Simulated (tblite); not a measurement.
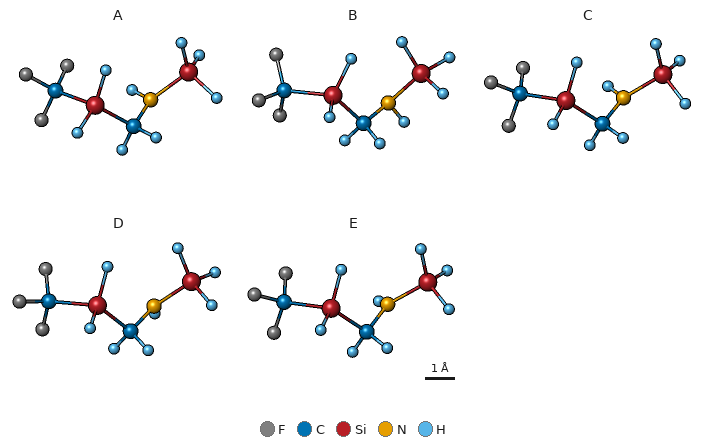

5 geometries from one relaxation of C$_{2}$H$_{8}$F$_{3}$NSi$_{2}$, in shuffled order. A ball-and-stick model, seen at a tilt.

Level of theory: GFN2-xTB geometry optimisation, gas phase (tblite 0.8.0). 

### Put them in the order of the run, from the start to the converged end.

B, D, E, C, A. They are steps 0, 67, 77, 91, 190, at +83.0 kJ/mol, +15.0 kJ/mol, +12.8 kJ/mol, +3.59 kJ/mol relative to the last. The largest move after the best rigid fit is that of an H atom, 1.75 Å. By element the largest moves are H 1.75 Å, F 1.26 Å, Si 0.51 Å, C 0.41 Å, N 0.31 Å. Among the contacts that change: Si–Si 3.420 → 3.896 Å, C–Si 1.856 → 1.953 Å, C–Si 1.844 → 1.914 Å, N–Si 1.782 → 1.719 Å. Bond angles that change, for instance: Si–N–H 106.4° → 117.9°, C–Si–C 113.7° → 104.7°, C–N–Si 115.3° → 124.0°. Groups turn about C–Si by about 50°, C–Si by about 35°. The energy falls by 83.0 kJ/mol in 190 geometry steps. Cost: 2.4 s on 1 thread of Arm Neoverse N1, on a shared host.
